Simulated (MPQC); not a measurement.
# BH4O− (SMILES [BH3-]O) at 6 levels

Wanted: a comparison of 6 runs (HF/STO-3G, HF/3-21G, HF/def2-SVP, HF/def2-TZVP, PBE0/def2-SVP, PBE0/6-311G**) of BH4O−. 

Program for the calculation: MPQC 2.3.1.

**1. Starting point**

BH4O− has 6 atoms, charge -1, and is taken as a singlet. SMILES: `[BH3-]O`. The coordinates come from a GFN2-xTB relaxation.

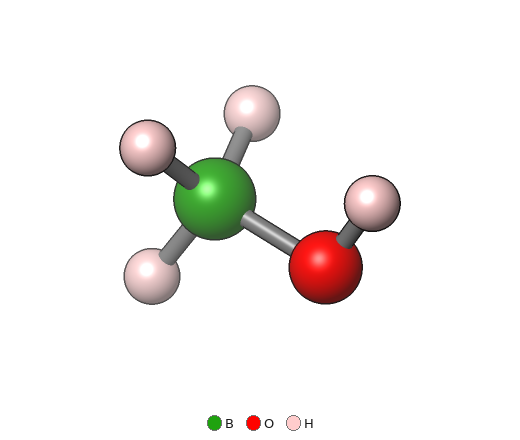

Viewed from a chosen angle; boron green, oxygen red, hydrogen pink.

**2. Energy and gradient at HF/STO-3G (run 1)**

The input, job.in:

```
% emacs should use -*- KeyVal -*- mode
molecule<Molecule>: (
    symmetry = c1
    unit = angstrom
    { atoms geometry } = {
        B  [ -0.074670      -0.173680      -0.316420 ]
        O  [ -0.013550       1.016190       0.603980 ]
        H  [ 1.062740      -0.650510      -0.499740 ]
        H  [ -0.542300       0.195170      -1.379270 ]
        H  [ -0.789000      -1.072510       0.169030 ]
        H  [ 0.356770       0.685330       1.422430 ]
    }
)
basis<GaussianBasisSet>: (
    name = "STO-3G"
    molecule = $:molecule
    basisdir = "."
    puream = yes
)
mpqc: (
    checkpoint = no
    savestate = no
    restart = no
    do_energy = yes
    do_gradient = yes
    optimize = no
    mole<CLHF>: (
        molecule = $:molecule
        basis = $:basis
        total_charge = -1
        memory = 1000000000
        print_evals = yes
        print_npa = yes
        maxiter = 120
        value_accuracy = 1e-08
        guess_wavefunction<CLHF>: (
            molecule = $:molecule
            total_charge = -1
            memory = 1000000000
            value_accuracy = 1e-3
            basis<GaussianBasisSet>: (
                name = "MINI (Huzinaga)"
                molecule = $:molecule
            )
        )
    )
)
```

The basis set STO-3G is read from a file made from the Basis Set Exchange's data (not shown).

On the command line:

```console
$ mpqc -o job.out job.in
```

Log:

```text
MPQC: Massively Parallel Quantum Chemistry
[...]
      CLSCF::init: total charge = -1
[...]
      nbasis = 14
[...]
      iter     1 energy = -100.7258892954 delta = 4.75574e-01
[...]
  LUMO is    10   A =   0.913023
  total scf energy = -100.4142233279
[...]
Value of the MolecularEnergy: -100.4142233279
  Gradient of the MolecularEnergy:
      1   -0.0042834570
      2    0.0153601546
      3   -0.0017111603
      4    0.0195884422
      5   -0.0077781047
      6    0.0494186604
      7    0.0279379814
      8   -0.0113297181
      9   -0.0030531032
     10   -0.0083297093
     11    0.0072433666
     12   -0.0185874001
[...]
      symmetry = c1
[...]
```

Wall time 0.14 s (1 thread of Arm Neoverse V1, shared host).

**3. Energy and gradient at HF/3-21G (run 2)**

The input, mol.in:

```
% BH4O
molecule<Molecule>: (
  symmetry = c1
  unit = angstrom
  { atoms geometry } = {
    B  [ -0.074670    -0.173680    -0.316420 ]
    O  [ -0.013550     1.016190     0.603980 ]
    H  [ 1.062740    -0.650510    -0.499740 ]
    H  [ -0.542300     0.195170    -1.379270 ]
    H  [ -0.789000    -1.072510     0.169030 ]
    H  [ 0.356770     0.685330     1.422430 ]
  }
)
basis<GaussianBasisSet>: (
  name = "3-21G"
  molecule = $:molecule
  basisdir = "."
  puream = yes
)
mpqc: (
  checkpoint = no
  savestate = no
  restart = no
  do_energy = yes
  do_gradient = yes
  optimize = no
  mole<CLHF>: (
    molecule = $:molecule
    basis = $:basis
    total_charge = -1
    memory = 1000000000
    print_evals = yes
    print_npa = yes
    maxiter = 120
    value_accuracy = 1e-08
    guess_wavefunction<ExtendedHuckelWfn>: (
      molecule = $:molecule
      total_charge = -1
      multiplicity = 1
      basis<GaussianBasisSet>: (
        name = "STO-3G"
        molecule = $:molecule
      )
    )
  )
)
```

The basis set 3-21G is read from a file made from the Basis Set Exchange's data (not shown).

On the command line:

```console
$ mpqc mol.in > mol.out
```

Log:

```text
MPQC: Massively Parallel Quantum Chemistry
[...]
  CLSCF::init: total charge = -1
[...]
  nbasis = 26
[...]
  iter     1 energy = -100.2346313321 delta = 1.96066e-01
[...]
  LUMO is    10   A =   0.495345
  total scf energy = -101.2964306949
[...]
Value of the MolecularEnergy: -101.2964306949
  Gradient of the MolecularEnergy:
      1   -0.0012819492
      2   -0.0022917137
      3   -0.0046596697
      4    0.0030196713
      5   -0.0065185800
      6    0.0042387902
      7   -0.0019299375
      8    0.0042346643
      9    0.0037649069
     10    0.0025639421
     11    0.0007299780
     12    0.0075153854
[...]
      symmetry = c1
[...]
```

Run time: 0.32 s. Hardware: 1 thread of Arm Neoverse V1, shared host.

**4. Energy and gradient at HF/def2-SVP (run 3)**

The input, input.in:

```
% emacs should use -*- KeyVal -*- mode
molecule<Molecule>: (
    symmetry = c1
    unit = angstrom
    { atoms geometry } = {
        B  [ -0.074670      -0.173680      -0.316420 ]
        O  [ -0.013550       1.016190       0.603980 ]
        H  [ 1.062740      -0.650510      -0.499740 ]
        H  [ -0.542300       0.195170      -1.379270 ]
        H  [ -0.789000      -1.072510       0.169030 ]
        H  [ 0.356770       0.685330       1.422430 ]
    }
)
basis<GaussianBasisSet>: (
    name = "def2-SVP"
    molecule = $:molecule
    basisdir = "."
    puream = yes
)
mpqc: (
    checkpoint = no
    savestate = no
    restart = no
    do_energy = yes
    do_gradient = yes
    optimize = no
    mole<CLHF>: (
        molecule = $:molecule
        basis = $:basis
        total_charge = -1
        memory = 1000000000
        print_evals = yes
        print_npa = yes
        maxiter = 120
        value_accuracy = 1e-08
        guess_wavefunction<ExtendedHuckelWfn>: (
            molecule = $:molecule
            total_charge = -1
            multiplicity = 1
            basis<GaussianBasisSet>: (
                name = "STO-3G"
                molecule = $:molecule
            )
        )
    )
)
```

The basis set def2-SVP is read from a file made from the Basis Set Exchange's data (not shown).

On the command line:

```console
$ mpqc input.in > input.out
```

Log:

```text
MPQC: Massively Parallel Quantum Chemistry
[...]
  CLSCF::init: total charge = -1
[...]
  nbasis = 48
[...]
  iter     1 energy = -100.6689437734 delta = 1.15497e-01
[...]
  LUMO is    10   A =   0.400616
  total scf energy = -101.7924486001
[...]
Value of the MolecularEnergy: -101.7924486001
  Gradient of the MolecularEnergy:
      1   -0.0027353782
      2   -0.0134706979
      3   -0.0157539828
      4   -0.0069811257
      5    0.0110700757
      6   -0.0123921738
      7   -0.0067620990
      8    0.0044133739
      9    0.0032257618
     10    0.0048371568
     11   -0.0013949325
     12    0.0124742417
[...]
      symmetry = c1
[...]
```

Run time: 2.1 s. Hardware: 1 thread of Arm Neoverse V1, shared host; peak memory 0.11 GiB.

Runs 4 to 5 aren't shown in full; the table further down has their settings and results.

**5. Energy and gradient at PBE0/6-311G(d,p) (run 6)**

The input, run.in:

```
% BH4O
molecule<Molecule>: (
  symmetry = c1
  unit = bohr
  { atoms geometry } = {
    B  [ -0.14110585 -0.32820763 -0.59794714 ]
    O  [ -0.02560579 1.92032079 1.14135678 ]
    H  [ 2.00828754 -1.22928574 -0.94437173 ]
    H  [ -1.02479848 0.36881785 -2.60644255 ]
    H  [ -1.49099391 -2.02675017 0.31942041 ]
    H  [ 0.67419759 1.29508600 2.68800313 ]
  }
)
basis<GaussianBasisSet>: (
  name = "6-311G**"
  molecule = $:molecule
  basisdir = "."
  puream = yes
)
mpqc: (
  checkpoint = no
  savestate = no
  restart = no
  do_energy = yes
  do_gradient = yes
  optimize = no
  mole<CLKS>: (
    molecule = $:molecule
    basis = $:basis
    total_charge = -1
    memory = 1000000000
    print_evals = yes
    print_npa = yes
    maxiter = 120
    value_accuracy = 1e-08
    functional<SumDenFunctional>: (
      a0 = 0.25
      coefs = [ 0.75 1 ]
      funcs: [ <PBEXFunctional>: () <PBECFunctional>: () ]
    )
    integrator<RadialAngularIntegrator>: ( grid = xfine )
    guess_wavefunction<CLHF>: (
      molecule = $:molecule
      total_charge = -1
      memory = 1000000000
      value_accuracy = 1e-3
      basis<GaussianBasisSet>: (
        name = "STO-3G"
        molecule = $:molecule
      )
    )
  )
)
```

The basis set 6-311G** is read from a file made from the Basis Set Exchange's data (not shown).

On the command line:

```console
$ mpqc -o run.out run.in
```

Log:

```text
MPQC: Massively Parallel Quantum Chemistry
[...]
      CLSCF::init: total charge = -1
[...]
      nbasis = 14
[...]
      iter     1 energy =  -99.7192354105 delta = 4.75076e-01
[...]
  Integrated electron density error = 0.001944728447
  iter     1 energy = -101.9771784775 delta = 6.15804e-02
  Integrated electron density error = -0.000069374676
  iter     2 energy = -102.3754277731 delta = 3.71589e-02
[...]
  Integrated electron density error = -0.000000135955
  iter    11 energy = -102.4098056317 delta = 1.42269e-07
  Integrated electron density error = -0.000000135955
  iter    12 energy = -102.4098056317 delta = 3.96593e-08
  Integrated electron density error = -0.000000135955
  iter    13 energy = -102.4098056317 delta = 1.75414e-08
[...]
  LUMO is    10   A =   0.254153
  total scf energy = -102.4098056317
[...]
  Integrated electron density error = -0.000000137042
  Total Gradient:
[...]
Value of the MolecularEnergy: -102.4098056317
  Gradient of the MolecularEnergy:
      1   -0.0033390544
      2   -0.0070454821
      3   -0.0134259839
      4    0.0001920862
      5   -0.0010638334
      6   -0.0001283425
      7   -0.0028046624
      8    0.0038945592
      9    0.0032345853
     10    0.0029518278
     11   -0.0006709089
     12    0.0077162327
[...]
        symmetry = c1
[...]
```

Wall time 36 s (1 thread of Arm Neoverse V1, shared host); peak memory 0.3 GiB.

**6. The series**

```tsv
run	level	starting guess	integration grid	energy (Eh)	HOMO energy (eV)	LUMO energy (eV)	HOMO–LUMO gap (eV)	wall time
1	HF/STO-3G	MINI (Huzinaga)	–	-100.414223	-0.41	24.84	25.25	0.14 s
2	HF/3-21G	huckel STO-3G	–	-101.296431	-3.54	13.48	17.02	0.32 s
3	HF/def2-SVP	huckel STO-3G	–	-101.792449	-3.95	10.90	14.86	2.1 s
4	HF/def2-TZVP	STO-2G	–	-101.919520	-4.20	8.86	13.05	19 s
5	PBE0/def2-SVP	3-21G	xfine	-102.298875	-0.10	7.76	7.86	22 s
6	PBE0/6-311G**	STO-3G	xfine	-102.409806	-0.34	6.92	7.26	36 s
```

**7. Outcome**

```
                                                    quantity          value
                                         run 6: total energy  -102.40981 Eh
                                          run 6: HOMO energy       -0.34 eV
                                          run 6: LUMO energy        6.92 eV
run 6: HOMO–LUMO gap (to an unbound level, set by the basis)        7.26 eV
                             run 6: largest force on an atom     0.798 eV/Å
```

What this shows: The HOMO–LUMO gap runs from 7.26 eV (PBE0/6-311G**) to 25.25 eV (HF/STO-3G). The two ends differ in method and basis. The empty levels of an anion lie above zero and hang on the basis. In run 1 the basis is minimal, so the values are rough. All runs together took 80 s, the longest 36 s.
